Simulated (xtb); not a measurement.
# Geometry relaxation of C3H5F2 (part 1 of 2)

- system: C3H5F2, multiplicity 2, SMILES F[CH]CCF
- method: GFN2-xTB (xtb 6.7.1 later snapshot)

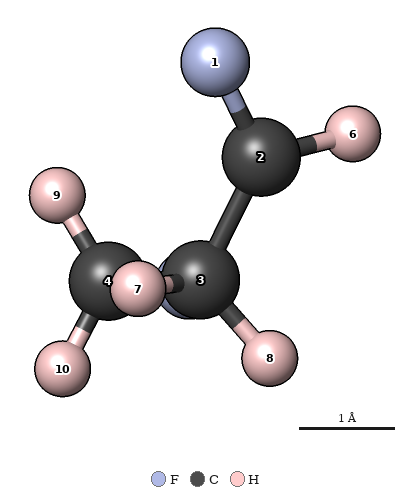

The structure as given in the input (ball-and-stick view, seen at a tilt; atoms are numbered from 1 in the order of the input). Bond lengths as drawn: C–C 1.46 to 1.58 Å, C–F 1.20 to 1.39 Å and C–H 1.04 to 1.17 Å.

Key numbers:

- outcome: converged
- electrons treated: 31
- total energy: −18.354301 hartree
- dispersion energy: −0.004026 hartree
- basis functions: 25
- dipole moment: 2.02 D
- hardware: 1 thread of Arm Neoverse V1, 24 GiB of memory available, shared host
- peak memory: 0.072 GiB

Notes:

Settings noted for this run: method = gfn2-xtb; task = optimise; opt_level = sloppy; x = {}; partner = base. These settings are looser than, or depart from, a standard set-up, so the numbers are not reference values for this system. Also noted for this run: no spin polarisation: high-spin states lie too high.

Input file (mol.xyz):
```
10

F     -1.81960000    -0.73580000     1.11944000
C     -0.64373000    -0.49352000     1.15098000
C      0.33387000    -0.58941000     0.06747000
C      0.22191000     0.55708000    -1.00821000
F      0.78873000     1.66648000    -0.38640000
H     -0.38379000     0.22427000     2.04034000
H      0.00697000    -1.47104000    -0.45618000
H      1.36393000    -0.70646000     0.44422000
H     -0.78111000     0.82501000    -1.19795000
H      0.87447000     0.30323000    -1.77715000
```

Launch command:
```bash
xtb mol.xyz --gfn2 -o sloppy --uhf 1 -P 1 > run.log
```

The program's output:
```
* xtb version 6.7.1
   ID    Z sym.   atoms
    1    9 F      1, 5
    2    6 C      2-4
    3    1 H      6-10

           -------------------------------------------------
          |                Calculation Setup                |
           -------------------------------------------------

          program call               : xtb mol.xyz --gfn2 -o sloppy --uhf 1 -P 1
          coordinate file            : mol.xyz
          omp threads                :                     1

           -------------------------------------------------
          |                 G F N 2 - x T B                 |
           -------------------------------------------------

      * Hamiltonian:
        H0-scaling (s, p, d)           1.850000    2.230000    2.230000
        zeta-weighting                 0.500000
      * Dispersion:
        s8                             2.700000
        a1                             0.520000
        a2                             5.000000
        s9                             5.000000
      * Repulsion:
        kExp                           1.500000    1.000000
        rExp                           1.000000
      * Coulomb:
        alpha                          2.000000
        third order                    shell-resolved
        anisotropic                    true
        a3                             3.000000
        a5                             4.000000
        cn-shift                       1.200000
        cn-exp                         4.000000
        max-rad                        5.000000

          ...................................................
          :                      SETUP                      :
          :.................................................:
          :  # basis functions                  25          :
          :  # atomic orbitals                  25          :
          :  # shells                           15          :
          :  # electrons                        31          :
          :  max. iterations                   250          :
          :  Hamiltonian                  GFN2-xTB          :
          :  restarted?                      false          :
          :  GBSA solvation                  false          :
          :  PC potential                    false          :
          :  electronic temp.          300.0000000     K    :
          :  accuracy                    1.0000000          :
          :  -> integral cutoff          0.2500000E+02      :
          :  -> integral neglect         0.1000000E-07      :
          :  -> SCF convergence          0.1000000E-05 Eh   :
          :  -> wf. convergence          0.1000000E-03 e    :
          :  Broyden damping             0.4000000          :
          :  net charge                          0          :
          :  unpaired electrons                  1          :
          ...................................................

 iter      E             dE          RMSdq      gap      omega  full diag
   1    -18.4558452 -0.184558E+02  0.399E+00    8.09       0.0  T
   2    -18.4777349 -0.218898E-01  0.226E+00    8.17       1.0  T
   3    -18.4789067 -0.117174E-02  0.912E-01    8.51       1.0  T
   4    -18.4792814 -0.374756E-03  0.176E-01    8.43       1.0  T
   5    -18.4793519 -0.704487E-04  0.613E-02    8.41       1.0  T
   6    -18.4793562 -0.435627E-05  0.252E-02    8.40       1.3  T
   7    -18.4793564 -0.187656E-06  0.337E-03    8.40       9.4  T
   8    -18.4793564 -0.137539E-07  0.134E-03    8.40      23.6  T
   9    -18.4793564 -0.173767E-08  0.395E-04    8.40      80.1  T
  10    -18.4793564 -0.576108E-10  0.120E-04    8.40     263.8  T

   *** convergence criteria satisfied after 10 iterations ***

         #    Occupation            Energy/Eh            Energy/eV
      -------------------------------------------------------------
         1        2.0000           -0.8653694             -23.5479
       ...           ...                  ...                  ...
        10        2.0000           -0.5381016             -14.6425
        11        2.0000           -0.5178306             -14.0909
        12        2.0000           -0.4950007             -13.4697
        13        2.0000           -0.4640380             -12.6271
        14        2.0000           -0.4609962             -12.5443
        15        2.0000           -0.4442093             -12.0876
        16        1.0000           -0.3054050              -8.3105 (HOMO)
        17                          0.0033352               0.0908 (LUMO)
        18                          0.0527899               1.4365
        19                          0.0652505               1.7756
        20                          0.1369868               3.7276
        21                          0.1511210               4.1122
       ...                                ...                  ...
        25                          0.5414096              14.7325
      -------------------------------------------------------------
                  HL-Gap            0.3087402 Eh            8.4012 eV
             Fermi-level           -0.2629210 Eh           -7.1544 eV

 SCC (total)                   0 d,  0 h,  0 min,  0.004 sec
 SCC setup                      ...        0 min,  0.000 sec (  1.844%)
 Dispersion                     ...        0 min,  0.000 sec (  1.221%)
 classical contributions        ...        0 min,  0.000 sec (  0.215%)
 integral evaluation            ...        0 min,  0.000 sec ( 12.166%)
 iterations                     ...        0 min,  0.002 sec ( 53.980%)
 molecular gradient             ...        0 min,  0.001 sec ( 27.149%)
 printout                       ...        0 min,  0.000 sec (  3.032%)

         :::::::::::::::::::::::::::::::::::::::::::::::::::::
         ::                     SUMMARY                     ::
         :::::::::::::::::::::::::::::::::::::::::::::::::::::
         :: total energy             -18.318319988866 Eh    ::
         :: gradient norm              0.281055083789 Eh/a0 ::
         :: HOMO-LUMO gap              8.401248550722 eV    ::
         ::.................................................::
         :: SCC energy               -18.479354611790 Eh    ::
         :: -> isotropic ES            0.019741507964 Eh    ::
         :: -> anisotropic ES          0.000578927277 Eh    ::
         :: -> anisotropic XC         -0.005359970428 Eh    ::
         :: -> dispersion             -0.004081779616 Eh    ::
         :: repulsion energy           0.161034622924 Eh    ::
         :: add. restraining           0.000000000000 Eh    ::
         :: total charge               0.000000000000 e     ::
         :::::::::::::::::::::::::::::::::::::::::::::::::::::

      -----------------------------------------------------------
     |                   =====================                   |
     |                        A N C O P T                        |
     |                   =====================                   |
     |               Approximate Normal Coordinate               |
     |                Rational Function Optimizer                |
      -----------------------------------------------------------

          ...................................................
          :                      SETUP                      :
          :.................................................:
          :   optimization level            sloppy          :
          :   max. optcycles                   200          :
          :   ANC micro-cycles                  20          :
          :   degrees of freedom                24          :
          :.................................................:
          :   RF solver                   davidson          :
          :   write xtbopt.log                true          :
          :   linear?                        false          :
          :   energy convergence         0.1000000E-03 Eh   :
          :   grad. convergence          0.6000000E-02 Eh/α :
          :   maximum RF displ.          1.0000000          :
          :   Hlow (freq-cutoff)         0.1000000E-01      :
          :   Hmax (freq-cutoff)         5.0000000          :
          :   S6 in model hess.         20.0000000          :
          ...................................................

generating ANC from exact Hessian ...
Using Lindh-Hessian (1995)
 Shifting diagonal of input Hessian by    1.4895028699586851E-003
 Lowest  eigenvalues of input Hessian
    0.000000    0.000000    0.000000    0.000000    0.000000    0.000000
    0.010000    0.011538    0.017283    0.041005    0.056833    0.059115
    0.068266    0.077718    0.096155    0.112714    0.161313    0.172852
 Highest eigenvalues
    1.106074    1.145487    1.303953    1.373258    1.409177    2.184486

........................................................................
.............................. CYCLE    1 ..............................
........................................................................

 iter      E             dE          RMSdq      gap      omega  full diag
   1    -18.4793564 -0.184794E+02  0.127E-05    8.40       0.0  T
   2    -18.4793564 -0.209610E-12  0.679E-06    8.40    4656.9  T
   3    -18.4793564 -0.710543E-14  0.235E-06    8.40   13433.7  T
     SCC iter.                  ...        0 min,  0.001 sec
     gradient                   ...        0 min,  0.001 sec
 * total energy  :   -18.3183200 Eh     change       -0.2147971E-10 Eh
   gradient norm :     0.2810539 Eh/α   predicted     0.0000000E+00 (-100.00%)
   displ. norm   :     0.2360622 α      lambda       -0.4766287E-01
   maximum displ.:     0.1080729 α      in ANC's #24, #8, #9, ...

........................................................................
.............................. CYCLE    2 ..............................
........................................................................

 iter      E             dE          RMSdq      gap      omega  full diag
   1    -18.4858248 -0.184858E+02  0.535E-01    9.43       0.0  T
   2    -18.4864847 -0.659853E-03  0.302E-01    9.29       1.0  T
   3    -18.4865446 -0.599469E-04  0.131E-01    9.23       1.0  T
   4    -18.4865449 -0.329760E-06  0.332E-02    9.23       1.0  T
   5    -18.4865461 -0.117957E-05  0.451E-03    9.24       7.0  T
   6    -18.4865462 -0.369359E-07  0.223E-03    9.24      14.2  T
   7    -18.4865462 -0.219732E-08  0.462E-04    9.24      68.5  T
   8    -18.4865462 -0.132381E-09  0.774E-05    9.24     408.3  T
     SCC iter.                  ...        0 min,  0.001 sec
     gradient                   ...        0 min,  0.001 sec
 * total energy  :   -18.3486658 Eh     change       -0.3034578E-01 Eh
   gradient norm :     0.0907069 Eh/α   predicted    -0.2515945E-01 ( -17.09%)
   displ. norm   :     0.1379304 α      lambda       -0.8940604E-02
   maximum displ.:     0.0510194 α      in ANC's #24, #17, #21, ...

........................................................................
.............................. CYCLE    3 ..............................
........................................................................

 iter      E             dE          RMSdq      gap      omega  full diag
   1    -18.4898694 -0.184899E+02  0.324E-01    9.82       0.0  T
   2    -18.4900269 -0.157519E-03  0.181E-01    9.77       1.0  T
   3    -18.4900383 -0.113443E-04  0.651E-02    9.73       1.0  T
   4    -18.4900384 -0.166426E-06  0.147E-02    9.73       2.2  T
   5    -18.4900387 -0.307915E-06  0.191E-03    9.74      16.6  T
   6    -18.4900387 -0.125565E-08  0.616E-04    9.74      51.4  T
   7    -18.4900387 -0.436454E-09  0.153E-04    9.74     206.7  T
     SCC iter.                  ...        0 min,  0.001 sec
     gradient                   ...        0 min,  0.001 sec
 * total energy  :   -18.3538143 Eh     change       -0.5148497E-02 Eh
   gradient norm :     0.0187603 Eh/α   predicted    -0.4555348E-02 ( -11.52%)
   displ. norm   :     0.0768328 α      lambda       -0.6932860E-03
   maximum displ.:     0.0407023 α      in ANC's #1, #6, #15, ...

........................................................................
.............................. CYCLE    4 ..............................
........................................................................

 iter      E             dE          RMSdq      gap      omega  full diag
   1    -18.4887789 -0.184888E+02  0.107E-01    9.95       0.0  T
   2    -18.4887941 -0.151672E-04  0.596E-02    9.94       1.0  T
   3    -18.4887950 -0.903619E-06  0.203E-02    9.92       1.6  T
   4    -18.4887950 -0.345509E-07  0.414E-03    9.92       7.6  T
   5    -18.4887950 -0.315158E-07  0.611E-04    9.92      51.7  T
   6    -18.4887950 -0.255177E-09  0.289E-04    9.92     109.2  T
     SCC iter.                  ...        0 min,  0.001 sec
     gradient                   ...        0 min,  0.001 sec
 * total energy  :   -18.3542392 Eh     change       -0.4248912E-03 Eh
   gradient norm :     0.0045811 Eh/α   predicted    -0.3486896E-03 ( -17.93%)
   displ. norm   :     0.0526989 α      lambda       -0.1000583E-03
   maximum displ.:     0.0385389 α      in ANC's #1, #6, #4, ...

........................................................................
.............................. CYCLE    5 ..............................
........................................................................

 iter      E             dE          RMSdq      gap      omega  full diag
   1    -18.4886420 -0.184886E+02  0.601E-02   10.02       0.0  T
   2    -18.4886435 -0.147652E-05  0.352E-02   10.02       1.0  T
   3    -18.4886436 -0.915559E-07  0.600E-03   10.01       5.3  T
   4    -18.4886436 -0.333476E-07  0.147E-03   10.01      21.6  T
   5    -18.4886436 -0.456060E-08  0.402E-04   10.01      78.6  T
   6    -18.4886436 -0.166697E-09  0.189E-04   10.01     167.5  T
     SCC iter.                  ...        0 min,  0.001 sec
     gradient                   ...        0 min,  0.001 sec
 * total energy  :   -18.3543013 Eh     change       -0.6210759E-04 Eh
   gradient norm :     0.0028280 Eh/α   predicted    -0.5016731E-04 ( -19.23%)
   displ. norm   :     0.0318809 α      lambda       -0.2129938E-04
   maximum displ.:     0.0220955 α      in ANC's #1, #2, #4, ...

   *** GEOMETRY OPTIMIZATION CONVERGED AFTER 5 ITERATIONS ***

------------------------------------------------------------------------
 total energy gain   :        -0.0359813 Eh      -22.5786 kcal/mol
 total RMSD          :         0.1188500 a0        0.0629 Å
 total power (kW/mol):       -18.8937653 (step)-6258.7752 (real)
------------------------------------------------------------------------
```

Timing: the xtb run behind this (10 atoms in its input) took 0.04 s of wall time on one thread of Arm Neoverse V1. The machine was shared, so the time is rough.
